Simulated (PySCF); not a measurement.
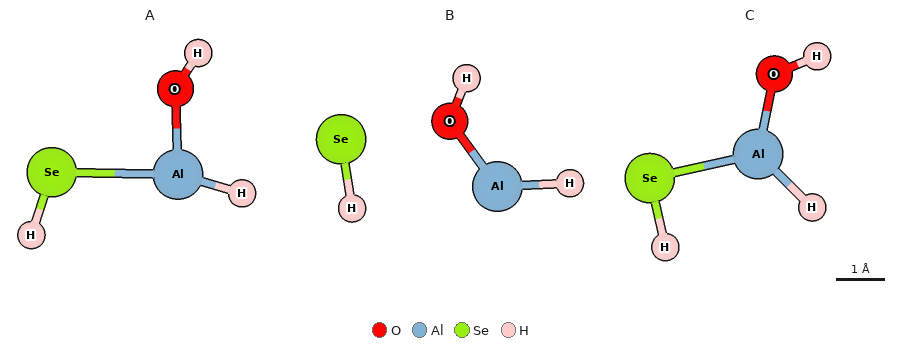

3 geometries from one relaxation of AlH3SeO, in shuffled order. The picture is a ball-and-stick view, seen face on.

Level of theory: PySCF, RKS PBE-D4/def2-SVP, density fitting. 

Question: Order the frames from highest to lowest energy.

Answer: B, A, C. They are steps 0, 7, 28, at +429.4 kJ/mol, +170.5 kJ/mol relative to the last. The energy falls by 429.4 kJ/mol in 28 geometry steps. An H atom moves most after the best rigid fit: 1.31 Å. By element the largest moves are H 1.31 Å, O 1.12 Å, Al 1.07 Å, Se 0.83 Å. Near-neighbour distances that change, for instance: O–Se 2.308 → 3.407 Å, Al–Se 3.419 → 2.324 Å, Al–H 1.520 → 1.595 Å, Al–O 1.693 → 1.718 Å. New bonds form, among them: Al–Se (3.42 → 2.32 Å). Cost: 2.8 min on 2 threads of Oxide Virtual Turin-like (shared host).
